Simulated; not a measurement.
# One shape, several levels: quartet CH4N

Aim: a comparison of 4 runs (UMP2/STO-3G, UBCCD(T)/STO-3G, UCCSDT/STO-3G, UCCSDTQ/STO-3G) of quartet CH4N. 

Program for the calculation: unnamed code.

43 further runs of the same task are left out: 43 set aside as unsound or not needed.

## 1. The structure to begin with

CH4N has 6 atoms, charge 0, and is taken as a quartet. As SMILES of the parent species, `C[NH]`. The coordinates come from a PBE0-D4/def2-TZVP relaxation. That shape belongs to the parent species and isn't relaxed for this state.

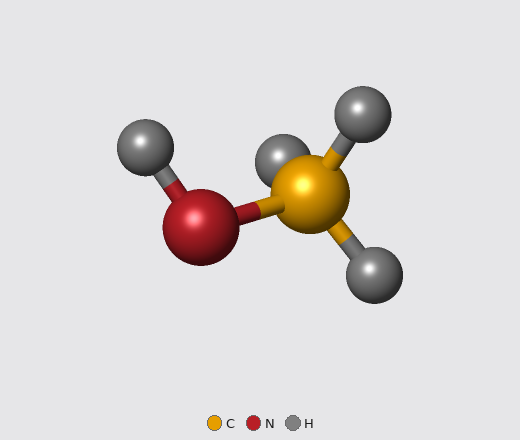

The structure, seen from a chosen angle (carbon amber, nitrogen red, hydrogen grey).

## 2. The energy at UMP2/STO-3G (run 1)

molecule.yaml

```yaml
crystal:
  periodic: [false, false, false]
  atoms:
    - {symbol: C, position_ang: [-0.068100, -0.273300, -0.237300]}
    - {symbol: N, position_ang: [-0.284200, 0.423100, 0.992400]}
    - {symbol: H, position_ang: [-0.267300, 0.373500, -1.106000]}
    - {symbol: H, position_ang: [-0.712900, -1.151300, -0.303700]}
    - {symbol: H, position_ang: [0.978900, -0.597100, -0.342200]}
    - {symbol: H, position_ang: [0.353600, 1.225100, 0.996700]}
basis:
  gaussian: {orbitals: STO-3G}
magnetization: {spin_polarized: true, initial_magnetization: 3}
correlation: {method: mp2, frozen_orbitals: {C: 1, H: 0, "N": 1}}
accuracy: high
```

Started as:

```sh
$ dft run molecule.yaml --threads 1 --pin off --max-ram 2610MiB --events-out events.jsonl --progress --plain --runs-dir runs
```

Standard output:

```text
Warning: RAYON_NUM_THREADS=1 ignored (pool sized by the plan → 1); use --threads N
Functional definition: HF
  name "HF"
  exchange = exact_x
  correlation = 0
231 factors; integrals over basis functions are off by at most 2.6e-8 eV
mean field evaluation 1: about -2527.3381 eV, gradient 1.1e1 eV
mean field evaluation 2: about -2527.5207 eV, gradient 1.1e1 eV
mean field evaluation 4: about -2529.5996 eV, gradient 2.8e0 eV
mean field evaluation 8: about -2529.8638 eV, gradient 1.8e-1 eV
mean field evaluation 16: about -2529.8624 eV, gradient 1.7e-8 eV
mean field -2529.86237115 eV, -92.9707273376 hartree, gradient 1.7e-8 eV, S^2 3.762282; 2 other end points of the search recorded, 0 dependent functions left out
2 core orbitals not correlated: weight in the atoms' cores, before any rotation towards them, 1.000 or more for the frozen orbitals, at most 0.000 for the correlated occupied ones
reference -2529.86237115 eV, -92.9707273376 hartree; 8, 5 occupied and 4, 7 virtual orbitals, 231 factors
second order -1.82157195 eV of doubles, -0.00000000 eV of singles
Total energy: -2531.68394310 eV, -93.0376688720 hartree
```

Wall time 0.08 s (1 thread of Intel Xeon 6975P-C (Granite Rapids), shared host).

## 3. A single-point energy at UBCCD(T)/STO-3G (run 2)

in.yaml

```yaml
crystal:
  periodic: [false, false, false]
  atoms:
    - symbol: C
      position_ang: [-0.068100, -0.273300, -0.237300]
    - symbol: "N"
      position_ang: [-0.284200, 0.423100, 0.992400]
    - symbol: H
      position_ang: [-0.267300, 0.373500, -1.106000]
    - symbol: H
      position_ang: [-0.712900, -1.151300, -0.303700]
    - symbol: H
      position_ang: [0.978900, -0.597100, -0.342200]
    - symbol: H
      position_ang: [0.353600, 1.225100, 0.996700]
basis:
  gaussian: {orbitals: STO-3G}
correlation: {method: bccd_t, frozen_orbitals: {C: 1, H: 0, "N": 1}}
accuracy: high
magnetization: {spin_polarized: true, initial_magnetization: 3}
scf: {omitted_lower_state_checks: [cluster_reference, increment]}
```

Started as:

```sh
$ dft run in.yaml --threads 1 --pin off --max-ram 2610MiB --events-out events.jsonl --progress --plain --runs-dir runs
```

Standard output, cut to the lines that bear on the results:

```text
Warning: RAYON_NUM_THREADS=1 ignored (pool sized by the plan → 1); use --threads N
[... 2 set-up lines as earlier in the session ...]
[...]
231 factors; integrals over basis functions are off by at most 2.6e-8 eV
[...]
mean field -2529.86237115 eV, -92.9707273376 hartree, gradient 1.7e-8 eV, S^2 3.762282; 2 other end points of the search recorded, 0 dependent functions left out
2 core orbitals not correlated: weight in the atoms' cores, before any rotation towards them, 1.000 or more for the frozen orbitals, at most 0.000 for the correlated occupied ones
reference -2529.86237115 eV, -92.9707273376 hartree; 8, 5 occupied and 4, 7 virtual orbitals, 231 factors
second order -1.82157195 eV of doubles, -0.00000000 eV of singles
cycle   1  -2.28905812 eV  change   -4.7e-1 eV  update   5.5e-2
[...]
cycle  32  -2.62779155 eV  change   -1.4e-9 eV  update   1.5e-9
perturbative correction -0.03025505 eV, -0.0011118525 hartree
Total energy: -2532.52041775 eV, -93.0684087484 hartree
Checks for a lower state left out: cluster_reference, increment
```

Run time: 0.24 s. Hardware: 1 thread of Intel Xeon 6975P-C (Granite Rapids), shared host.

Run 3 isn't shown in full; the table further down has it.

## 4. The energy at UCCSDTQ/STO-3G (run 4)

job.yaml

```yaml
crystal:
  periodic: [false, false, false]
  atoms:
    - {symbol: C, position_ang: [-0.068100, -0.273300, -0.237300]}
    - {symbol: N, position_ang: [-0.284200, 0.423100, 0.992400]}
    - {symbol: H, position_ang: [-0.267300, 0.373500, -1.106000]}
    - {symbol: H, position_ang: [-0.712900, -1.151300, -0.303700]}
    - {symbol: H, position_ang: [0.978900, -0.597100, -0.342200]}
    - {symbol: H, position_ang: [0.353600, 1.225100, 0.996700]}
basis:
  gaussian:
    orbitals: STO-3G
scf:
  omitted_lower_state_checks: [cluster_reference, increment]
magnetization:
  spin_polarized: true
  initial_magnetization: 3
accuracy: high
correlation:
  method: ccsdtq
  frozen_orbitals: {C: 1, H: 0, "N": 1}
```

Started as:

```sh
$ dft run job.yaml --threads 1 --pin off --max-ram 2610MiB --events-out events.jsonl --progress --plain --runs-dir runs
```

Standard output, cut to the lines that bear on the results:

```text
Warning: RAYON_NUM_THREADS=1 ignored (pool sized by the plan → 1); use --threads N
[... 2 set-up lines as earlier in the session ...]
[...]
231 factors; integrals over basis functions are off by at most 2.6e-8 eV
[...]
mean field -2529.86237115 eV, -92.9707273376 hartree, gradient 1.7e-8 eV, S^2 3.762282; 2 other end points of the search recorded, 0 dependent functions left out
2 core orbitals not correlated: weight in the atoms' cores, before any rotation towards them, 1.000 or more for the frozen orbitals, at most 0.000 for the correlated occupied ones
reference -2529.86237115 eV, -92.9707273376 hartree; 8, 5 occupied and 4, 7 virtual orbitals, 231 factors
second order -1.82157195 eV of doubles, -0.00000000 eV of singles
cycle   1  -2.28047895 eV  change   -4.6e-1 eV  update   5.6e-2
[...]
cycle  44  -2.67548095 eV  change  -6.1e-10 eV  update  3.8e-10
Total energy: -2532.53785210 eV, -93.0690494488 hartree
Checks for a lower state left out: cluster_reference, increment
```

Wall time 29 s (1 thread of Intel Xeon 6975P-C (Granite Rapids), shared host); peak memory 0.28 GiB.

## 5. Overview of the runs

```
run            level  energy (Eh)  correlation energy (mEh)   ⟨S²⟩  wall time
  1      UMP2/STO-3G   -93.037669                     -66.9  3.762     0.08 s
  2  UBCCD(T)/STO-3G   -93.068409                     -97.7  3.762     0.24 s
  3    UCCSDT/STO-3G   -93.069001                     -98.3  3.762     0.66 s
  4   UCCSDTQ/STO-3G   -93.069049                     -98.3  3.762       29 s
```

## 6. Outcome

| quantity | value |
| --- | --- |
| run 4: total energy | -93.06905 Eh |
| run 4: correlation energy (2 core orbitals frozen) | -98.3 mEh |
| run 4: ⟨S²⟩ of the reference determinant | 3.762 |
| run 4: T1 diagnostic | 0.037 |

In runs 1, 2, 3, 4 the basis is minimal, so the values are rough. All runs together took 30 s, the longest 29 s.
